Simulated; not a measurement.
# CH₇AsOSi: what the fields show

```xyz
11

O    -1.2707    2.1167    0.4887
Si    0.0288    1.0696    0.4838
C    -0.3180   -0.5095   -0.4721
As    1.2833   -1.6717   -0.6477
H    -1.4634    2.5768   -0.3324
H     0.2799    0.7379    1.9133
H     1.2406    1.7281   -0.1054
H    -1.1454   -1.0527    0.0092
H    -0.6336   -0.2599   -1.4988
H     0.5189   -2.9935   -0.6712
H     1.5452   -1.7987    0.8531
```

Level of theory: RKS PBE0/def2-SVP.

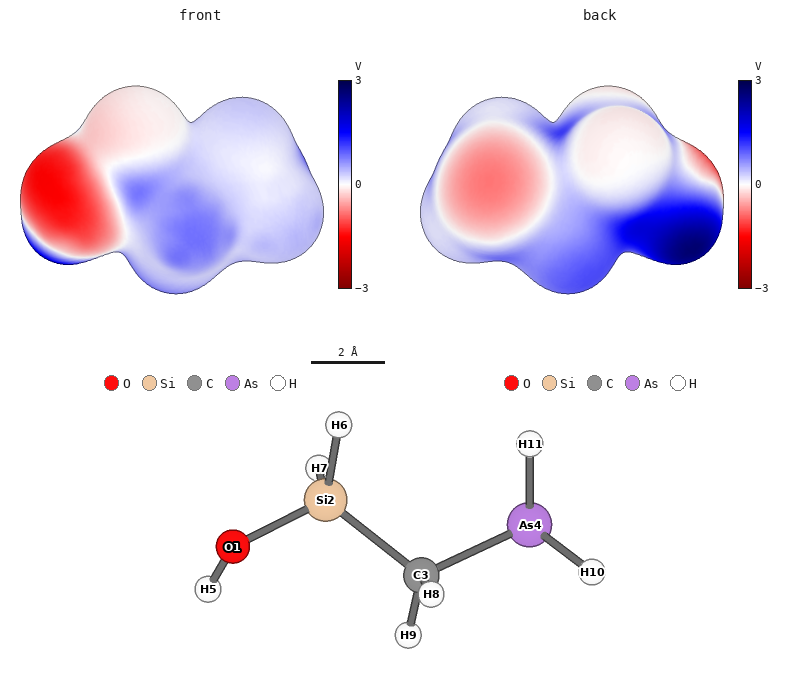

Figure 1. The electrostatic potential painted on the density surface at 0.002 e/bohr³, seen from the front and from behind; the colour scale runs from red (negative) to blue (positive). The bare structure is drawn below in the same view.

> Where is the surface potential most negative and most positive?

The most negative region (about −1.5 V) lies over O1, the most positive (about +2.6 V) over H5. O1 is a likely acceptor of a hydrogen bond.

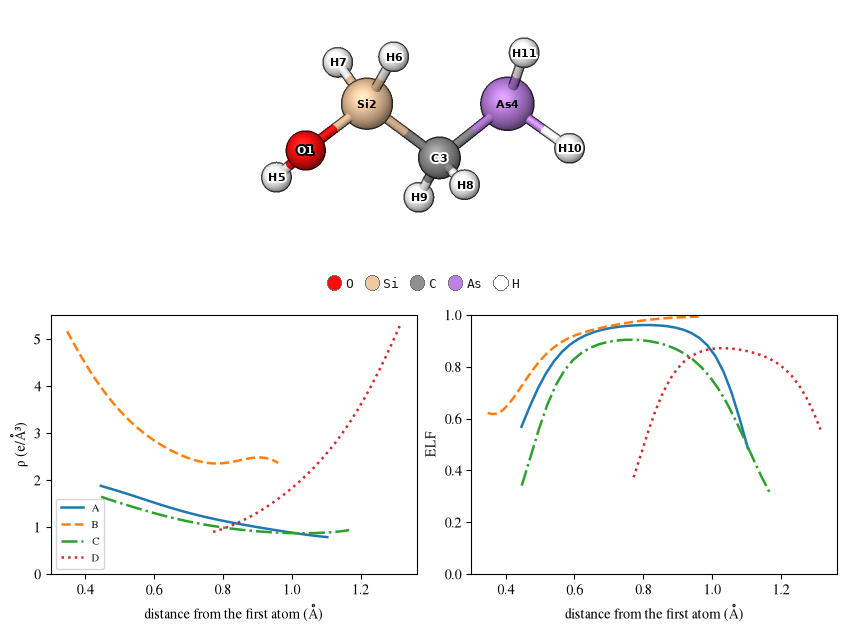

Figure 2. Total electron density and ELF along straight lines between neighbouring atoms. The curves leave out the atomic cores. The structure is drawn too.

> Which curve belongs to which contact (C–As, C–Si, O–H and Si–O)? The first atom named is at distance zero.

Curve A: C–Si (1.88 Å): ρ at the midpoint is about 0.95 e/Å³; the ELF peaks at about 0.95 between the atoms (localised, covalent bonding). Curve B: O–H (0.96 Å): ρ at the midpoint is about 3.7 e/Å³; the ELF climbs to about 1 towards the hydrogen, as it does in any bond to H: a covalent bond by its length. Curve C: C–As (1.99 Å): ρ is about 0.87 e/Å³ halfway; the ELF peaks at about 0.90 between the atoms (a covalent bond). Curve D: Si–O (1.67 Å): the density is about 1.1 e/Å³ at the midpoint; the ELF peaks at about 0.85 between the atoms; a polar covalent bond.

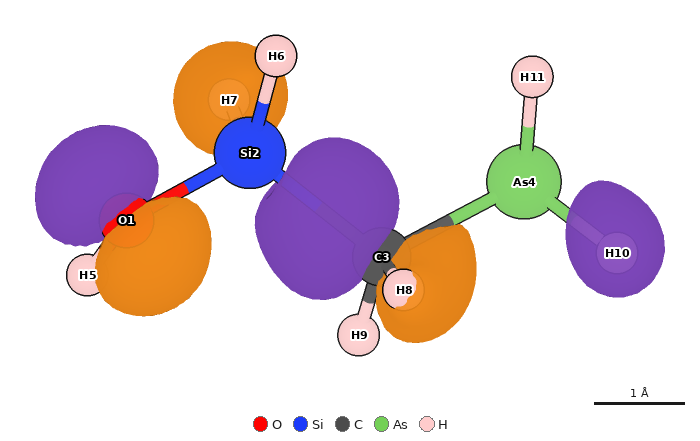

Figure 3. The HOMO−1 at ±0.15 Å⁻³ᐟ² (orange and purple are the two phases), seen across its widest extent.

> What is the character of this orbital?

It lies mainly on O1 (about 30 %), C3 (about 25 %), Si2 (about 15 %), As4 (about 10 %) and H7 (about 10 %). Its energy is −8.31 eV.

Timing: the PBE0/def2-SVP relaxation behind this (11 atoms in its input) took 47 s (wall time) on 2 threads of Intel Xeon Platinum 8488C (Sapphire Rapids), with a peak memory of 0.29 GiB. The command was `dft run input.yaml --threads 2 --pin off --max-ram 3072MiB --backend cpu --events-out ev --progress --plain --runs-dir out`. The host was shared, so the time is rough. The program was a development build.
